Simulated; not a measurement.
# AgBr/CaSe: band offsets and transmission through a thin layer, part 6 of 6

Is the second crystal in AgBr/CaSe a barrier for electrons, for holes, or both? The lead is AgBr rock salt(001) and the layer set into it CaSe rock salt(001), on a common net of side 4.214 Å (+2.1 % and +0.0 % against typed lattice constants near PBE's). Layer spacings come from each crystal relaxed along the normal on that net, and the joins take the mean spacing. The first steps treat the bulk crystals alone. PBEsol has lattice constants of its own, so the true strain differs.

PBEsol DFT, plane waves, PAW files (the session's first sound run).

So far. Step 13 (Relaxing the interfaces): The largest force component on a free atom ends at 0.019 eV/Å. Step 15 (Band offsets on the relaxed joins): The valence offset is -0.73 eV. Inside the windows the averaged potential varies by 0.021 eV at most, within the program's limit of 0.03 eV. By hand: the valence edge lies +3.040 eV from the mean potential in the first crystal and +2.169 eV in the second, and the means differ by +0.139 eV across the join, so the offset is (+2.169) − (+3.040) + (+0.139) = -0.732 eV.

## (16) The same cell, other settings

This step: PBEsol DFT, plane waves, PAW files; ballistic transmission by layer matching, the first crystal as both leads; changed: scf.mixing.preconditioner = "kerker", scf.n_extra_bands = 1, scf.initial_density.chi_scale = 0.1.

System of this step: AgBr (6) / CaSe (1). The cell holds 14 atoms: 6 Br, 6 Ag, 1 Se and 1 Ca. Its edges and angles: a = 4.214 Å, b = 4.214 Å, c = 19.444 Å, α = 83.8°, β = 83.8°, γ = 90.0°. Regions: 0: AgBr, 12 atoms (6 Br and 6 Ag); 1: CaSe, 2 atoms (1 Se and 1 Ca). The structure's axis is c.

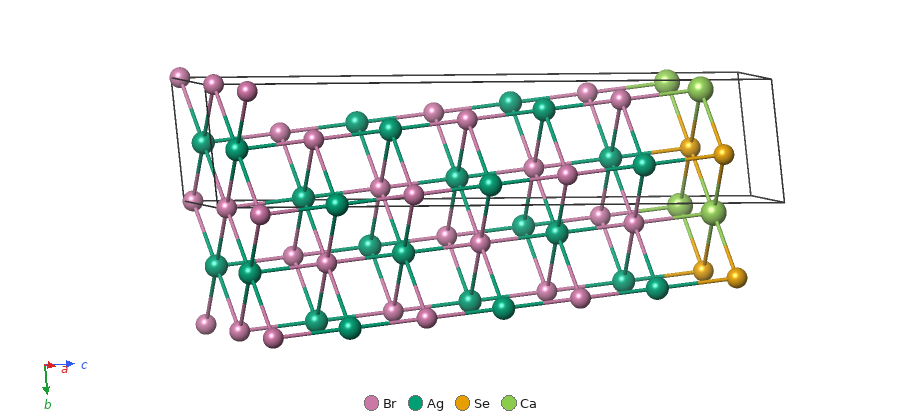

The cell of this step (bromine pink, silver teal, selenium orange, calcium green). 2×2×1 cells are drawn. Some periodic images of atoms are drawn too.

This run repeats an earlier one, its twin (the barrier run, AgBr 6 / CaSe 1), with three settings changed (scf.mixing.preconditioner, scf.n_extra_bands, scf.initial_density.chi_scale; files written aside). It is meant to test whether the numerical route changes the result or only the time. Where the input is shown as a difference, that is against the step before, not the twin.

Contents of input.yaml:

```yaml
crystal:
  lattice:
    - [4.214, 0.0, 0.0]
    - [0.0, 4.214, 0.0]
    - [2.107, 2.107, 19.213902763]
  atoms:
    - { symbol: Br, position: [0.0, 0.0, 0.0] }
    - { symbol: Ag, position: [0.5, 0.5, 0.0] }
    - { symbol: Br, position: [0.4293335287, 0.4293335287, 0.1413329427] }
    - { symbol: Ag, position: [-0.0706664713, -0.0706664713, 0.1413329427] }
    - { symbol: Br, position: [-0.1413329427, -0.1413329427, 0.2826658853] }
    - { symbol: Ag, position: [0.3586670573, 0.3586670573, 0.2826658853] }
    - { symbol: Br, position: [0.288000586, 0.288000586, 0.423998828] }
    - { symbol: Ag, position: [-0.211999414, -0.211999414, 0.423998828] }
    - { symbol: Br, position: [-0.2826658853, -0.2826658853, 0.5653317706] }
    - { symbol: Ag, position: [0.2173341147, 0.2173341147, 0.5653317706] }
    - { symbol: Br, position: [0.1466676434, 0.1466676434, 0.7066647133] }
    - { symbol: Ag, position: [-0.3533323566, -0.3533323566, 0.7066647133] }
    - { symbol: Se, position: [-0.4266661783, -0.4266661783, 0.8533323566] }
    - { symbol: Ca, position: [0.0733338217, 0.0733338217, 0.8533323566] }
kpoints:
  mp_grid: { grid: [6, 6, 1] }
scf:
  occupations: { method: fermi_dirac, width: 0.02585 }
  max_iter: 120
  mixing: { preconditioner: kerker }
  n_extra_bands: 1
  initial_density: { chi_scale: 0.1 }
hamiltonian:
  xc: pbesol
output:
  eigenvalues: true
  transmission:
    leads: [[4, 6]]
    kpoints: [[0.0, 0.0], [0.0, 0.5]]
    e_range: [-1.66, 2.14]
    de: 0.05
  write_potential: true
  write_density: true
  volumetric_format: npy
```

On the command line:

```sh
$ dft run input.yaml --threads 8 --pin off --max-ram 20480MiB --backend cpu --events-out ev --progress --plain --runs-dir out
```

Numbers of over 12 decimals in the logs are rounded to 6 here.

Output:

```text
[...]
Crystal: 14 atoms, lattice volume = 341.197 Å³
Basis set: ecut = 420 eV, 6605 PW (Γ)
Bands: 92, of which v1, the nominal top of the filled ones, is band 91 counted from 1 (90 counted from 0)
Symmetry: 4 space group operations
k-points: 13 of 36
[...]
SCF iter   1: F=—  HF=-68822.672427 eV  |F-HF|=—  |Δ(HF+E_count)|=         —  Δρ=2.14e-1  dr2=2.42e3  ethr=3.10e-3  ⟨swp⟩=11.3  Hψ=8416  notcnv=0
[...]
SCF iter  20: F=-68777.339308 eV  HF=-68777.339308 eV  |F-HF|=9.23e-9  |Δ(HF+E_count)|=   3.86e-8  Δρ=1.89e-6  dr2=2.66e-8  ethr=5.49e-11  ⟨swp⟩=3.9  Hψ=3119  notcnv=0
SCF 1 converged in 20 iterations: F = -68777.339308 eV  dr2 = 2.66e-8
[...]
transmission: 15 of 64 steps passed
transmission: 26 of 64 steps passed
[...]
transmission: 64 of 64 steps passed
SCF converged after 20 iterations
Free energy (F): -68777.339308 eV
[...]
Internal energy: -68777.339220 eV  (E = F + TS)
E sigma→0 (E₀):  -68777.339264 eV
Entropy (-TS):   -0.000088 eV (-0.006 meV/atom)
Fermi energy:    8.226825 eV
[...]
--- Band table (eV; the first three rows and the last of 13) ---
  k-point 0: bands = [... 87 lower, 5.9984, 6.3543, 7.5471, 7.5471, 8.3662]
  k-point 1: bands = [... 87 lower, 6.7705, 6.9743, 7.0998, 7.3720, 9.2122]
  k-point 2: bands = [... 87 lower, 7.1293, 7.2355, 7.3620, 7.7926, 10.6926]
  k-point 12: bands = [... 87 lower, 6.1143, 6.5144, 6.5145, 6.6140, 9.3245]
--- Transmission ---
  basis      : 149 plane waves across, 32 finite elements along
  points     : 2, as listed
[...]
channels       : 5.000000e-1 a spin
[...]
slowest decay  : 0.1629 /Å at (0.0000, 0.5000)
  junction   : crystal 0 to crystal 0, 7.49 to 23.99 Å
    transmission   : 7.809386e-2 a spin
[...]
```

Wall time 14 s (8 threads of Arm Neoverse V2, shared host); peak memory 1.6 GiB.

Numbers from this step:

```
free energy                      : -68777.3393 eV
Fermi energy                     : 8.227 eV
potential step in the lower lead : 3.6 meV
```

One spin. Table of transmission, mean over the listed wavevectors by energy, zero at the Fermi level:

```csv
energy (eV),"transmission, mean over the listed wavevectors"
-1.610,0.464
-1.410,0.449
-1.210,0.429
-1.060,0.707
-1.010,0.601
-0.810,0.356
-0.610,0.275
-0.410,0.0721
-0.210,0
-0.010,0.0781
0.190,0.293
0.390,0.396
0.590,0.457
0.790,0.495
0.990,0.505
1.190,0.515
1.390,0.519
1.590,0.520
1.790,0.518
1.990,0.514
```

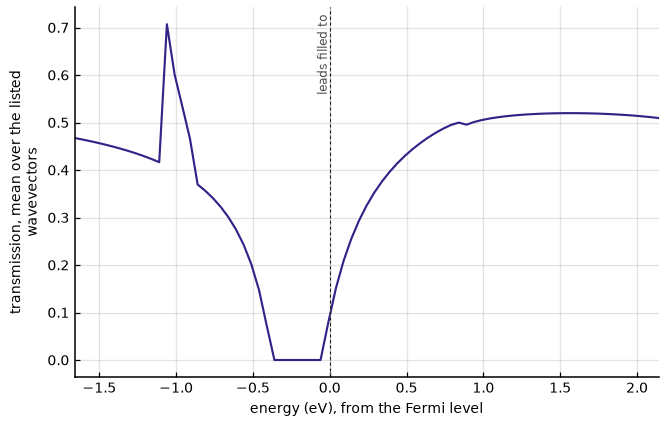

Transmission, mean over the listed wavevectors, plotted against energy.

The mean transmission between -1.66 and +2.14 eV is 0.393 against 0.393 in the twin: no change within 1 %.

## (17) Results

```
valence-band offset (barrier less lead)    : -0.129 eV
conduction-band offset (barrier less lead) : 1.48 eV
valence-band offset, relaxed joins         : -0.732 eV
conduction-band offset, relaxed joins      : 0.877 eV
```

What this shows: On joins as laid the valence offset is -0.13 eV and the conduction offset +1.48 eV. The second crystal's gap straddles the lead's (type I), so it is a barrier for electrons and for holes. The offsets join the lowest edges, whatever their valley, so carriers of one wavevector can meet a higher barrier. On relaxed joins the offsets are -0.73 and +0.88 eV, of the same type. A semilocal functional narrows gaps, and that error enters the offsets. The transmission is the mean over the listed wavevectors alone, without spin-orbit coupling.

[Logs are printed without paths, hosts, clocks, repeated set-up lines and the standing remarks that a program may print on its own settings, such as how far it seeks lower states.]

[Hosts, paths, dates, database ids (printed as entryN), source tags and the programs' standing remarks are cut or masked in the printed files.]
